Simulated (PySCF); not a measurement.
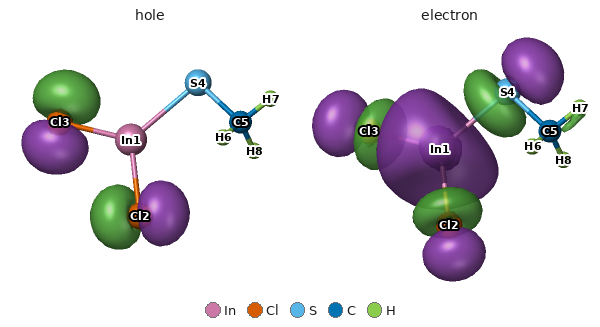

Figure. InCl2(SMe) (CH₃Cl₂InS). Leading natural transition orbital pair of S₃ (TDA singlet states); the surfaces enclose about 78 % of each orbital's density.

PySCF calculation, CAM-B3LYP/def2-SVPD, gas phase; geometry: GFN2-xTB. Core potentials replace the inner electrons of In; spin–orbit coupling isn't included. No frequency check shows the geometry to be a minimum. GFN2-xTB bond lengths at metals and heavier atoms can be off by up to 0.1 Å and shapes distorted, which carries into these values.

Cartesian coordinates (Å):

```
In1     -0.2861    0.0385   -0.0004
Cl2     -0.0526   -2.2671    0.0099
Cl3     -2.4151    0.9276   -0.0102
S4       1.7680    1.3532    0.0250
C5       2.9925   -0.0038   -0.0383
H6       2.8141   -0.7142    0.7652
H7       3.9595    0.4711    0.0970
H8       2.9549   -0.4987   -1.0055
```

Q: Give its energy and the atoms that hole and electron lie on.

A: 5.55 eV (223 nm), f = 0.023; the leading pair carries 96 %; hole on Cl3 (51 %), Cl2 (42 %) and In1 (5 %), electron on In1 (44 %), Cl3 (19 %) and S4 (18 %); their centroids lie 1.1 Å apart; S₄ lies within 0.1 eV of it. In canonical orbitals it is mainly HOMO−2 → LUMO (91 %). The HOMO–LUMO gap is 7.06 eV.

Cost: the PySCF run behind this (8 atoms in its input) took 14 min on one thread of Arm Neoverse V2. The host was shared with other jobs.
